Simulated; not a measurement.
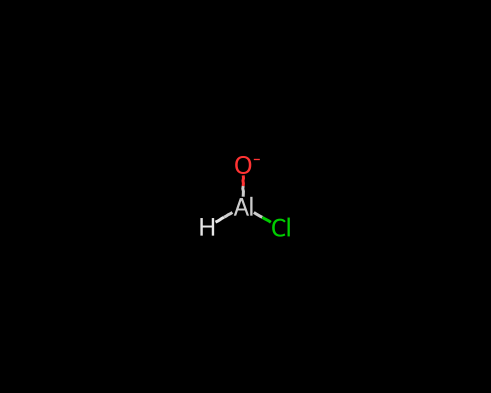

Figure made from data computed with an electronic-structure code.

Skeletal drawing of a molecule. The species has charge −1 and is a spin singlet.

**Write the SMILES.**

[O-][AlH][Cl]

**What is the molecular formula?**

AlClHO, charge -1.

**An optimisation with PBE0-D4/def2-TZVPD gave a structure of which point group?**

Cs.

The PBE0-D4/def2-TZVPD relaxation behind this (4 atoms in its input) took 17 s on 2 threads of Arm Neoverse V1. The host was shared, and the program was a development build.
